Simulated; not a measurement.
Run report: CuSi$_{16}$ (charge +1), molecular dynamics (part 1 of 5)

- system: CuSi$_{16}$ (defect cell, 17 atoms in the cell, total charge +1)
- method: DFT PBEsol, scalar-relativistic, plane waves, PAW, PAW set soft_1, no spin polarisation

It belongs to a series of runs on one base structure; here: dynamics from the last frame of the run before. Figures and captions count atoms from 1; the log counts them from 0 in places.

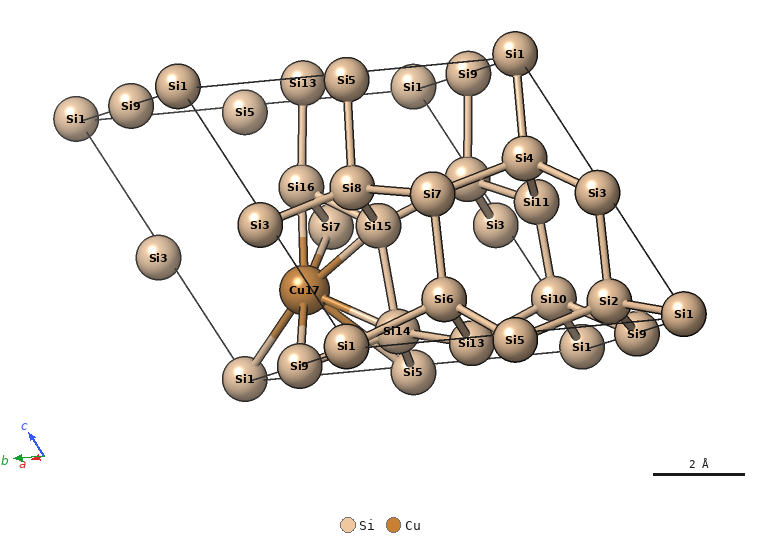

*The starting structure (ball-and-stick view of the cell of the calculation, seen at an oblique angle; atoms are numbered from 1 in the order of the input). An atom can appear more than once, as a periodic image.*

Input file:
```yaml
accuracy: low
crystal:
  lattice:
    - [0.0, 5.43, 5.43]
    - [5.43, 0.0, 5.43]
    - [5.43, 5.43, 0.0]
  atoms:
    - { symbol: Si, position: [0.02230627, -0.00236623, 0.01239266] }
    - { symbol: Si, position: [0.16571346, 0.13304866, 0.09678216] }
    - { symbol: Si, position: [0.00713305, 0.02395664, 0.48074833] }
    - { symbol: Si, position: [0.10734916, 0.13096377, 0.63860911] }
    - { symbol: Si, position: [0.02312309, 0.51443517, -0.02201985] }
    - { symbol: Si, position: [0.12355734, 0.60509426, 0.15729055] }
    - { symbol: Si, position: [-0.01479222, 0.49437261, 0.53052035] }
    - { symbol: Si, position: [0.13291515, 0.65630736, 0.59450417] }
    - { symbol: Si, position: [0.53336513, -0.01153529, 2.581e-05] }
    - { symbol: Si, position: [0.63650252, 0.12162113, 0.16431848] }
    - { symbol: Si, position: [0.4892416, 0.04508843, 0.50850073] }
    - { symbol: Si, position: [0.64927906, 0.14228335, 0.62799828] }
    - { symbol: Si, position: [0.49676129, 0.47946721, 0.01986945] }
    - { symbol: Si, position: [0.65846385, 0.61024169, 0.10183606] }
    - { symbol: Si, position: [0.5226558, 0.51841958, 0.47968492] }
    - { symbol: Si, position: [0.6111642, 0.63344166, 0.65354357] }
    - { symbol: Cu, position: [0.73148154, 0.76943553, 0.28956242] }
total_charge: 1
basis:
  ecutwfc: 420.0
kpoints:
  mp_grid: { grid: [2, 2, 2] }
hamiltonian:
  xc: pbesol
  pseudopotentials: { kind: paw, paw: { folder: soft_1 } }
scf:
  occupations: { method: fermi_dirac, width: 0.05 }
  lower_state_search: "off"
md:
  timestep: 3.0
  n_steps: 210
  ensemble: nvt_langevin
  temperature: 840.0
  initial_velocities: maxwell_boltzmann
  seed: 647932
  friction: 0.005
```

Hardware: 1 thread of Arm Neoverse V2, 24 GiB of memory available, shared host.

Launch command:
```bash
dft run input.yaml --threads 1 --pin off --max-ram 3072MiB --backend cpu --events-out ev --progress --plain --runs-dir out
```

Log:
```
Warning: md: disabling space-group detection — thermal motion breaks the input geometry's symmetry, so no spatial operation reduces the k-mesh or symmetrises the density; time reversal is kept, so that k and −k are solved as one point where they differ and the mesh holds both, and exact exchange and, on two spinor components, a DFT+U term hold to it where the run has them: on two components no moment then forms, and a state that bears one, which a typed moment (crystal.atoms[].spin; refused beside efield: under a hybrid functional) reaches, can lie lower, under hf by electronvolts; crystal.symmetry.detect: false (a key that needs symmetry detection or time reversal refuses this as the deck is read) with time_reversal: false beside it drops time reversal too
Warning: [file] the record states the generating functional pbe (its physics header spells it `PBE`), which answers neither for hamiltonian.xc's functional nor for the pbesol family's — results may be inconsistent (PPs are generated against a specific XC)
Warning: [file] the record states the generating functional pbe (its physics header spells it `PBE`), which answers neither for hamiltonian.xc's functional nor for the pbesol family's — results may be inconsistent (PPs are generated against a specific XC)
Engine: dft, aarch64-unknown-linux-gnu
Pseudopotentials: kind: paw
Pseudopotential: Si, paw, valence charge 4, recommended cutoff 420 eV (normal), [file]
Pseudopotential: Cu, paw, valence charge 19, recommended cutoff 420 eV (normal), [file]
Functional definition: PBEsol
  exchange = pbesol_x
  correlation = pbesol_c
Crystal: 17 atoms, lattice volume = 320.206 Å³
Basis set: ecut = 420 eV, 6231 PW (Γ), exchange–correlation on 108×108×108 points (8 copies of the dense FFT grid, shifted against one another)
Bands: 58, of which v1, the nominal top of the filled ones, is band 41 counted from 1 (40 counted from 0)
Symmetry: 1 space group operations
k-points: 8
Non-local potential: Si, projectors of the file, l = 0: 2, l = 1: 2, l = 2: 1
Non-local potential: Cu, projectors of the file, l = 0: 3, l = 1: 2, l = 2: 3, l = 3: 1
PAW form: soft (Blöchl's): semilocal exchange-correlation on the pseudo side does not see the compensation charge
PAW frozen core: Si, regenerated for the run's functional, and the local potential with it (the file was generated under x = pbe(κ = 0.804, μ = 0.2195149727645171), c = pbe(β = 0.06672455060314922))
PAW frozen core: Cu, regenerated for the run's functional, and the local potential with it (the file was generated under x = pbe(κ = 0.804, μ = 0.2195149727645171), c = pbe(β = 0.06672455060314922))
PAW one-centre angular grid: Si, 110 points (default); XC on 64 Gauss nodes
PAW one-centre angular grid: Cu, 590 points (default); XC on 64 Gauss nodes
Initial density: superposition of atomic densities (chi_scale 0.1, normalization cell)
Initial wavefunctions: pseudopotential atomic-orbital guess
Functional: x = pbesol(κ = 0.804, μ = 0.12345679012345678), c = pbesol(β = 0.046)
SCF iter   1: F=—  HF=-16538.468914 eV  |F-HF|=—  |Δ(HF+E_count)|=         —  Δρ=5.06e-2  dr2=9.10e0  ethr=3.10e-3  ⟨swp⟩=9.9  Hψ=2658  notcnv=0  defer=8
preconditioner: auto → Kerker (q_TF=auto, 2.174 Å⁻¹)  [metal: Δε(μ)=0.049 eV  Ē_g=7.998 eV  σ=0.050 eV  W_gap=0.24  n_scr=58 (ndim 8)  ℏωp=17.9 eV  f_vac=0.000  D(μ)=2.41/eV (n_scr^D=14)]
SCF iter   2: F=—  HF=-16537.086917 eV  |F-HF|=—  |Δ(HF+E_count)|=    1.38e0  Δρ=3.41e-2  dr2=3.71e0  ethr=3.10e-3  ⟨swp⟩=2.8  Hψ=799  notcnv=0  defer=67
SCF iter   3: F=—  HF=-16536.421959 eV  |F-HF|=—  |Δ(HF+E_count)|=   6.65e-1  Δρ=1.83e-2  dr2=1.06e0  ethr=3.10e-3  ⟨swp⟩=2.2  Hψ=863  notcnv=0  defer=67
SCF iter   4: F=—  HF=-16536.139471 eV  |F-HF|=—  |Δ(HF+E_count)|=   2.82e-1  Δρ=7.42e-3  dr2=1.47e-1  ethr=1.29e-3  ⟨swp⟩=2.4  Hψ=891  notcnv=0  defer=67
SCF iter   5: F=—  HF=-16536.132629 eV  |F-HF|=—  |Δ(HF+E_count)|=   6.84e-3  Δρ=1.05e-3  dr2=7.12e-3  ethr=1.79e-4  ⟨swp⟩=2.8  Hψ=669  notcnv=0  defer=63
SCF iter   6: F=—  HF=-16536.134292 eV  |F-HF|=—  |Δ(HF+E_count)|=   1.66e-3  Δρ=4.65e-4  dr2=8.00e-4  ethr=8.68e-6  ⟨swp⟩=2.0  Hψ=718  notcnv=0  defer=63
SCF iter   7: F=—  HF=-16536.134671 eV  |F-HF|=—  |Δ(HF+E_count)|=   3.80e-4  Δρ=1.34e-4  dr2=6.87e-5  ethr=9.76e-7  ⟨swp⟩=2.8  Hψ=726  notcnv=0  defer=63
SCF iter   8: F=—  HF=-16536.134679 eV  |F-HF|=—  |Δ(HF+E_count)|=   7.56e-6  Δρ=3.19e-5  dr2=7.36e-6  ethr=8.38e-8  ⟨swp⟩=2.0  Hψ=730  notcnv=0  defer=63
SCF iter   9: F=—  HF=-16536.134643 eV  |F-HF|=—  |Δ(HF+E_count)|=   3.55e-5  Δρ=6.00e-6  dr2=4.33e-7  ethr=8.97e-9  ⟨swp⟩=2.5  Hψ=648  notcnv=0  defer=63
SCF iter  10: F=—  HF=-16536.134643 eV  |F-HF|=—  |Δ(HF+E_count)|=   2.83e-8  Δρ=2.13e-6  dr2=3.27e-8  ethr=5.28e-10  ⟨swp⟩=2.5  Hψ=612  notcnv=0  defer=63
SCF iter  11: F=-16536.134643 eV  HF=-16536.134643 eV  |F-HF|=3.20e-10  |Δ(HF+E_count)|=  7.64e-11  Δρ=4.37e-7  dr2=1.36e-9  ethr=2.07e-11  ⟨swp⟩=4.0  Hψ=1443  notcnv=0
SCF 1 converged in 11 iterations: F = -16536.134643 eV  dr2 = 1.36e-9
  greatest PAW one-centre occupation: 1.000 electrons in one spin orbital (limit 2), on the Cu atom at site 16 (counted from 0), in its partial waves of l = 0
md step     0: t =     0.00 fs  T =   790.6 K  F+E_penalty+E_count = -16536.13464328 eV  E_kin = 1.737254 eV  (11 SCF iters)
Initial density: handed on by an earlier stage of this run
Initial wavefunctions: those handed on with the density
iter 1 solved again at ethr=2.05e-5 eV; its pass at ethr=3.10e-3 eV (dr2=1.68e-2 eV) is discarded
SCF iter   1: F=—  HF=-16536.096183 eV  |F-HF|=—  |Δ(HF+E_count)|=         —  Δρ=2.42e-3  dr2=2.16e-2  ethr=2.05e-5  ⟨swp⟩=4.4  Hψ=2588  notcnv=0
eigensolver tolerance schedule calibrated: the retry pair's looser diagonalisation under-reported the residual by θ = 0.22 (0.10/decade); ethr = c·dr2/N_el runs at the constant in force after the calibration composes with the one it found (an armed cap, an earlier calibration), c = 9.4e-2
preconditioner: auto → Kerker (q_TF=auto, 2.174 Å⁻¹)  [metal: Δε(μ)=0.074 eV  Ē_g=7.706 eV  σ=0.050 eV  W_gap=0.35  n_scr=58 (ndim 8)  ℏωp=17.9 eV  f_vac=0.000  D(μ)=2.24/eV (n_scr^D=8)]
SCF iter   2: F=—  HF=-16536.092489 eV  |F-HF|=—  |Δ(HF+E_count)|=   3.69e-3  Δρ=1.47e-3  dr2=7.71e-3  ethr=2.05e-5  ⟨swp⟩=2.0  Hψ=644  notcnv=0
SCF iter   3: F=—  HF=-16536.095007 eV  |F-HF|=—  |Δ(HF+E_count)|=   2.52e-3  Δρ=3.38e-3  dr2=2.29e-2  ethr=8.86e-6  ⟨swp⟩=2.0  Hψ=800  notcnv=0  recentre
SCF iter   4: F=—  HF=-16536.090650 eV  |F-HF|=—  |Δ(HF+E_count)|=   4.36e-3  Δρ=1.36e-4  dr2=6.50e-5  ethr=8.86e-6  ⟨swp⟩=2.0  Hψ=793  notcnv=0
SCF iter   5: F=—  HF=-16536.090661 eV  |F-HF|=—  |Δ(HF+E_count)|=   1.12e-5  Δρ=3.80e-5  dr2=8.04e-6  ethr=7.47e-8  ⟨swp⟩=2.2  Hψ=671  notcnv=0
SCF iter   6: F=—  HF=-16536.090621 eV  |F-HF|=—  |Δ(HF+E_count)|=   4.04e-5  Δρ=9.03e-6  dr2=9.39e-7  ethr=9.23e-9  ⟨swp⟩=2.2  Hψ=681  notcnv=0
SCF iter   7: F=—  HF=-16536.090621 eV  |F-HF|=—  |Δ(HF+E_count)|=   3.11e-8  Δρ=1.24e-5  dr2=4.55e-7  ethr=1.08e-9  ⟨swp⟩=2.0  Hψ=623  notcnv=0
SCF iter   8: F=—  HF=-16536.090621 eV  |F-HF|=—  |Δ(HF+E_count)|=   5.87e-8  Δρ=1.48e-6  dr2=1.07e-8  ethr=1.95e-11  ⟨swp⟩=4.0  Hψ=1853  notcnv=0
SCF iter   9: F=-16536.090621 eV  HF=-16536.090621 eV  |F-HF|=5.17e-10  |Δ(HF+E_count)|=  3.09e-10  Δρ=6.56e-7  dr2=1.55e-9  ethr=1.23e-11  ⟨swp⟩=4.0  Hψ=1325  notcnv=0
SCF 2 converged in 9 iterations: F = -16536.090621 eV  dr2 = 1.55e-9
md step     1: t =     3.00 fs  T =   806.7 K  F+E_penalty+E_count = -16536.09062053 eV  E_kin = 1.772736 eV  (9 SCF iters)
[... from here on the SCF iterations and repeated set-up lines of each step are left out, up to the last step ...]
md step     2: t =     6.00 fs  T =   809.8 K  F+E_penalty+E_count = -16536.05387755 eV  E_kin = 1.779539 eV  (9 SCF iters)
md step     3: t =     9.00 fs  T =   740.5 K  F+E_penalty+E_count = -16536.01529406 eV  E_kin = 1.627202 eV  (9 SCF iters)
md step     4: t =    12.00 fs  T =   715.2 K  F+E_penalty+E_count = -16535.97660267 eV  E_kin = 1.571625 eV  (9 SCF iters)
md step     5: t =    15.00 fs  T =   751.5 K  F+E_penalty+E_count = -16535.94162089 eV  E_kin = 1.651418 eV  (5 SCF iters)
md step     6: t =    18.00 fs  T =   736.2 K  F+E_penalty+E_count = -16535.90747751 eV  E_kin = 1.617651 eV  (5 SCF iters)
md step     7: t =    21.00 fs  T =   750.9 K  F+E_penalty+E_count = -16535.87470602 eV  E_kin = 1.649936 eV  (6 SCF iters)
md step     8: t =    24.00 fs  T =   740.9 K  F+E_penalty+E_count = -16535.84000440 eV  E_kin = 1.628102 eV  (6 SCF iters)
md step     9: t =    27.00 fs  T =   761.6 K  F+E_penalty+E_count = -16535.80450697 eV  E_kin = 1.673578 eV  (6 SCF iters)
md step    10: t =    30.00 fs  T =   699.6 K  F+E_penalty+E_count = -16535.75128193 eV  E_kin = 1.537397 eV  (7 SCF iters)
md step    11: t =    33.00 fs  T =   722.5 K  F+E_penalty+E_count = -16535.68531433 eV  E_kin = 1.587708 eV  (5 SCF iters)
md step    12: t =    36.00 fs  T =   671.0 K  F+E_penalty+E_count = -16535.61721613 eV  E_kin = 1.474369 eV  (5 SCF iters)
md step    13: t =    39.00 fs  T =   617.9 K  F+E_penalty+E_count = -16535.55494910 eV  E_kin = 1.357830 eV  (6 SCF iters)
md step    14: t =    42.00 fs  T =   614.5 K  F+E_penalty+E_count = -16535.50814049 eV  E_kin = 1.350373 eV  (6 SCF iters)
md step    15: t =    45.00 fs  T =   575.7 K  F+E_penalty+E_count = -16535.49405278 eV  E_kin = 1.265001 eV  (7 SCF iters)
md step    16: t =    48.00 fs  T =   601.5 K  F+E_penalty+E_count = -16535.53418975 eV  E_kin = 1.321740 eV  (6 SCF iters)
md step    17: t =    51.00 fs  T =   596.5 K  F+E_penalty+E_count = -16535.61263164 eV  E_kin = 1.310808 eV  (6 SCF iters)
md step    18: t =    54.00 fs  T =   611.6 K  F+E_penalty+E_count = -16535.69923393 eV  E_kin = 1.344048 eV  (6 SCF iters)
md step    19: t =    57.00 fs  T =   660.4 K  F+E_penalty+E_count = -16535.79236635 eV  E_kin = 1.451220 eV  (7 SCF iters)
md step    20: t =    60.00 fs  T =   738.2 K  F+E_penalty+E_count = -16535.88905945 eV  E_kin = 1.622086 eV  (8 SCF iters)
md step    21: t =    63.00 fs  T =   789.4 K  F+E_penalty+E_count = -16535.96079694 eV  E_kin = 1.734605 eV  (6 SCF iters)
md step    22: t =    66.00 fs  T =   803.0 K  F+E_penalty+E_count = -16535.98682525 eV  E_kin = 1.764606 eV  (7 SCF iters)
md step    23: t =    69.00 fs  T =   776.6 K  F+E_penalty+E_count = -16535.94558680 eV  E_kin = 1.706552 eV  (6 SCF iters)
md step    24: t =    72.00 fs  T =   775.8 K  F+E_penalty+E_count = -16535.84919282 eV  E_kin = 1.704793 eV  (5 SCF iters)
md step    25: t =    75.00 fs  T =   655.9 K  F+E_penalty+E_count = -16535.72680157 eV  E_kin = 1.441272 eV  (5 SCF iters)
md step    26: t =    78.00 fs  T =   600.6 K  F+E_penalty+E_count = -16535.60579437 eV  E_kin = 1.319872 eV  (6 SCF iters)
md step    27: t =    81.00 fs  T =   566.7 K  F+E_penalty+E_count = -16535.51783454 eV  E_kin = 1.245239 eV  (7 SCF iters)
md step    28: t =    84.00 fs  T =   601.9 K  F+E_penalty+E_count = -16535.48761433 eV  E_kin = 1.322706 eV  (7 SCF iters)
md step    29: t =    87.00 fs  T =   582.6 K  F+E_penalty+E_count = -16535.49889878 eV  E_kin = 1.280200 eV  (6 SCF iters)
md step    30: t =    90.00 fs  T =   599.1 K  F+E_penalty+E_count = -16535.53555680 eV  E_kin = 1.316432 eV  (8 SCF iters)
md step    31: t =    93.00 fs  T =   653.0 K  F+E_penalty+E_count = -16535.58143163 eV  E_kin = 1.434881 eV  (7 SCF iters)
md step    32: t =    96.00 fs  T =   658.0 K  F+E_penalty+E_count = -16535.61331085 eV  E_kin = 1.445834 eV  (6 SCF iters)
md step    33: t =    99.00 fs  T =   720.5 K  F+E_penalty+E_count = -16535.61191977 eV  E_kin = 1.583319 eV  (5 SCF iters)
md step    34: t =   102.00 fs  T =   760.3 K  F+E_penalty+E_count = -16535.54777755 eV  E_kin = 1.670614 eV  (7 SCF iters)
md step    35: t =   105.00 fs  T =   703.8 K  F+E_penalty+E_count = -16535.44269473 eV  E_kin = 1.546601 eV  (6 SCF iters)
md step    36: t =   108.00 fs  T =   621.9 K  F+E_penalty+E_count = -16535.35251083 eV  E_kin = 1.366514 eV  (6 SCF iters)
md step    37: t =   111.00 fs  T =   640.1 K  F+E_penalty+E_count = -16535.30519655 eV  E_kin = 1.406602 eV  (5 SCF iters)
md step    38: t =   114.00 fs  T =   676.4 K  F+E_penalty+E_count = -16535.30231690 eV  E_kin = 1.486416 eV  (5 SCF iters)
md step    39: t =   117.00 fs  T =   700.6 K  F+E_penalty+E_count = -16535.34804314 eV  E_kin = 1.539431 eV  (6 SCF iters)
md step    40: t =   120.00 fs  T =   716.8 K  F+E_penalty+E_count = -16535.43706372 eV  E_kin = 1.575047 eV  (7 SCF iters)
md step    41: t =   123.00 fs  T =   731.1 K  F+E_penalty+E_count = -16535.52096560 eV  E_kin = 1.606629 eV  (5 SCF iters)
md step    42: t =   126.00 fs  T =   764.2 K  F+E_penalty+E_count = -16535.56886226 eV  E_kin = 1.679270 eV  (6 SCF iters)
md step    43: t =   129.00 fs  T =   822.4 K  F+E_penalty+E_count = -16535.58754956 eV  E_kin = 1.807261 eV  (6 SCF iters)
md step    44: t =   132.00 fs  T =   821.3 K  F+E_penalty+E_count = -16535.58826522 eV  E_kin = 1.804670 eV  (7 SCF iters)
md step    45: t =   135.00 fs  T =   779.1 K  F+E_penalty+E_count = -16535.58477120 eV  E_kin = 1.711947 eV  (7 SCF iters)
md step    46: t =   138.00 fs  T =   762.0 K  F+E_penalty+E_count = -16535.58377016 eV  E_kin = 1.674377 eV  (6 SCF iters)
md step    47: t =   141.00 fs  T =   814.1 K  F+E_penalty+E_count = -16535.57143975 eV  E_kin = 1.788833 eV  (6 SCF iters)
md step    48: t =   144.00 fs  T =   772.5 K  F+E_penalty+E_count = -16535.53855242 eV  E_kin = 1.697509 eV  (6 SCF iters)
md step    49: t =   147.00 fs  T =   693.0 K  F+E_penalty+E_count = -16535.49880664 eV  E_kin = 1.522782 eV  (7 SCF iters)
md step    50: t =   150.00 fs  T =   681.9 K  F+E_penalty+E_count = -16535.47214873 eV  E_kin = 1.498317 eV  (7 SCF iters)
md step    51: t =   153.00 fs  T =   655.8 K  F+E_penalty+E_count = -16535.48669652 eV  E_kin = 1.441132 eV  (5 SCF iters)
md step    52: t =   156.00 fs  T =   749.8 K  F+E_penalty+E_count = -16535.55976005 eV  E_kin = 1.647657 eV  (5 SCF iters)
md step    53: t =   159.00 fs  T =   835.6 K  F+E_penalty+E_count = -16535.67511685 eV  E_kin = 1.836081 eV  (5 SCF iters)
md step    54: t =   162.00 fs  T =   869.9 K  F+E_penalty+E_count = -16535.78795999 eV  E_kin = 1.911498 eV  (6 SCF iters)
md step    55: t =   165.00 fs  T =   953.3 K  F+E_penalty+E_count = -16535.87171969 eV  E_kin = 2.094836 eV  (6 SCF iters)
md step    56: t =   168.00 fs  T =   933.0 K  F+E_penalty+E_count = -16535.91296910 eV  E_kin = 2.050115 eV  (6 SCF iters)
md step    57: t =   171.00 fs  T =   958.7 K  F+E_penalty+E_count = -16535.89880085 eV  E_kin = 2.106686 eV  (7 SCF iters)
md step    58: t =   174.00 fs  T =   892.8 K  F+E_penalty+E_count = -16535.82108571 eV  E_kin = 1.961957 eV  (6 SCF iters)
md step    59: t =   177.00 fs  T =   870.7 K  F+E_penalty+E_count = -16535.71893215 eV  E_kin = 1.913394 eV  (6 SCF iters)
md step    60: t =   180.00 fs  T =   826.8 K  F+E_penalty+E_count = -16535.63372021 eV  E_kin = 1.816836 eV  (7 SCF iters)
md step    61: t =   183.00 fs  T =   743.5 K  F+E_penalty+E_count = -16535.60082029 eV  E_kin = 1.633735 eV  (5 SCF iters)
md step    62: t =   186.00 fs  T =   834.9 K  F+E_penalty+E_count = -16535.63106729 eV  E_kin = 1.834711 eV  (5 SCF iters)
md step    63: t =   189.00 fs  T =   791.5 K  F+E_penalty+E_count = -16535.68146495 eV  E_kin = 1.739295 eV  (6 SCF iters)
```

The PBEsol dynamics run behind this (17 atoms in its input) took 17 min of wall time on one thread of Arm Neoverse V2. The machine was shared, and the program was a development build.
